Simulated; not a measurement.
# Band structure of 1T-MnSeTe monolayer by spin

1T-MnSeTe monolayer; a = 3.547 Å in the plane. An LDA+U calculation by the program (a plane-wave cutoff of 420 eV and 18 × 18 × 1 k-points). The cell of 3 atoms carries a moment of 3.15 μB. Zero is the Fermi level, the same for both spins.

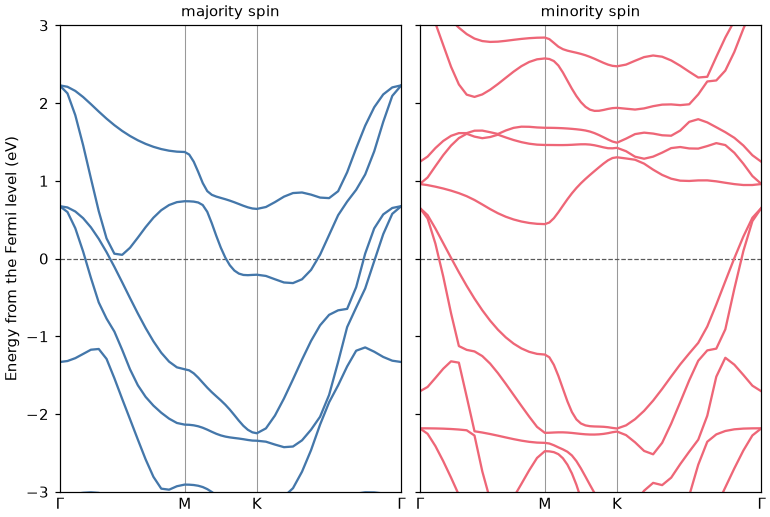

Three majority bands cross the Fermi level. Two minority bands cross the Fermi level. The bands are those of this one magnetic state; whether another order of the moments lies lower isn't tested here. Spin–orbit coupling is left out.

The run (SCF, bands and DOS, LDA+U, spin-polarised, MnTeSe, 3 atoms, k-mesh 18×18×1, cutoff 420 eV) took 45 s on 4 threads of Arm Neoverse V1, shared host.
